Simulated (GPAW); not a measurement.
# Eigenchannels: Pt chain with one Al atom in line

The transmission of a Pt chain with one Al atom in line is taken apart here into eigenchannels, independent ways through the junction (PBE in GPAW, DZP basis). They are numbered by size at each energy, so that one number can stand for different waves at different energies. Spin–orbit coupling is left out. Both spins are treated alike.

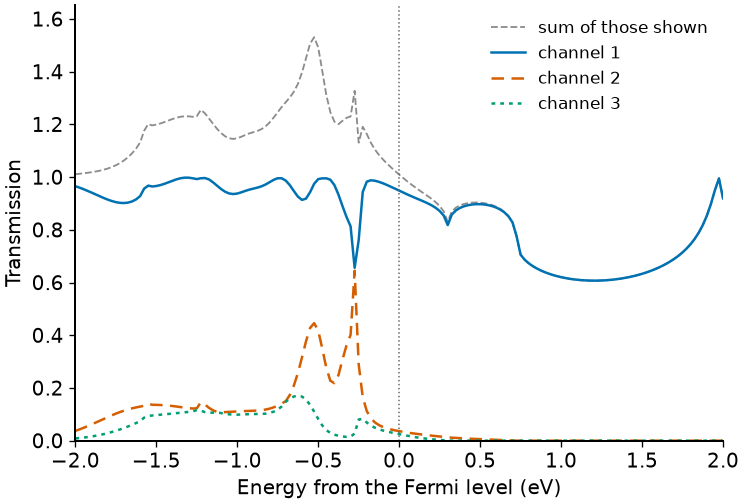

At the Fermi level channel 1, channel 2 and channel 3 pass 0.95, 0.04 and 0.02 of an electron wave for each spin; at low temperature one of them carries about 95 % of the current. In this window channel 2 passes more than a tenth only between −1.75 and −0.20 eV. The leads are straight, evenly spaced chains, which a free chain of such atoms needn't be. Between the leads the chain isn't straight: an atom stands 0.5 Å off the axis.

Values given without a source come from calculations.

The run (GPAW, transmission, PBE, LCAO, AlPt16, 17 atoms, k-mesh 1×1×2, basis dzp, transverse mesh 1×1) took 4.6 min on 1 thread of Arm Neoverse V2, shared host.
